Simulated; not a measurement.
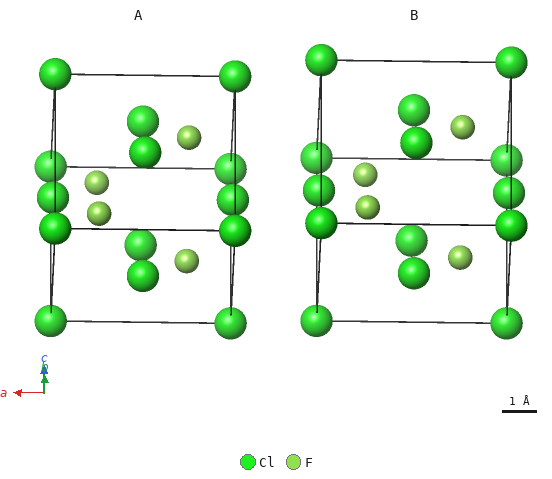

Two geometries of solid ClF (built on the zinc blende_216 type) (coarse preliminary run), drawn at one scale. One is the start of a relaxation, the other its converged end. Style: ball-and-stick. Shown: the conventional cell (4 times the calculation's cell), from a free direction. Lengths and directions refer to the drawn axes.

Computed with an electronic-structure code, DFT PBE, scalar-relativistic, plane waves, PAW. Set-up: plane-wave cutoff 420 eV; k-point mesh 6 × 6 × 6; occupations gaussian; smearing width 0.1 eV; collinear spin; cell and atoms relaxed; force threshold 0.04 eV/Å; at most 70 steps.

**Which geometry has the lower energy?**

Structure B is the relaxed one. Case: zinc blende type (F-43m, No. 216). The energy falls by 0.136 eV per cell of the calculation in 3 accepted moves (5 points after the start). All forces vanish by symmetry, so only the cell relaxes. The pressure goes from 6.87 to 0.32 GPa. The SCF was repeated twice at an unchanged geometry on a basis and grid sized afresh for the cell, which shifted the energy by 26.7 meV per cell of the calculation at most. The atoms keep their places relative to the cell (all moves are under 0.005 Å). Cell: a = b = c 5.399 → 5.703 Å (+5.6 %). Volume +17.9 %. The space group stays F-43m (No. 216). The run took 14 s on 1 thread of Arm Neoverse V1, with other jobs on the host, peak memory 0.28 GiB.
